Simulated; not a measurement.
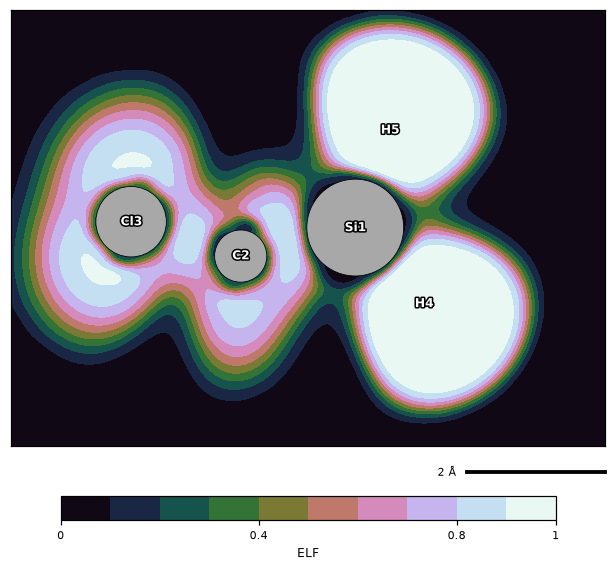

Figure. CH2ClSi (SMILES [SiH2]=[C]Cl) (doublet). ELF on the molecular plane. Grey discs cover the atomic cores.

Level of theory: UKS PBE0-D4/cc-pVDZ.

```xyz
5

Si   -0.2137    0.6560   -0.3857
C     0.8322   -0.1160    0.7190
Cl    2.1296   -0.0143    1.7498
H    -1.2894   -0.1531   -1.0078
H    -0.1026    2.0953   -0.7585
```

Question: What does the map show?

Answer: The section cuts through Si, C, Cl and H sites. C–Cl (1.66 Å): the ELF peaks at about 0.90 between the atoms, as expected for a covalent bond. C–Si (1.71 Å): the ELF peaks at about 0.90 between the atoms: localised, covalent bonding. Si–H (1.48 Å): the ELF climbs to about 1 towards the hydrogen, as it does in any bond to H. The ELF also peaks beside Cl3, away from the bonds: non-bonding electrons, paired or unpaired.

The PBE0-D4/cc-pVDZ relaxation behind this (5 atoms in its input) took 31 s of wall time on one thread of Arm Neoverse V1. The host was shared with other jobs. The program was a development build.
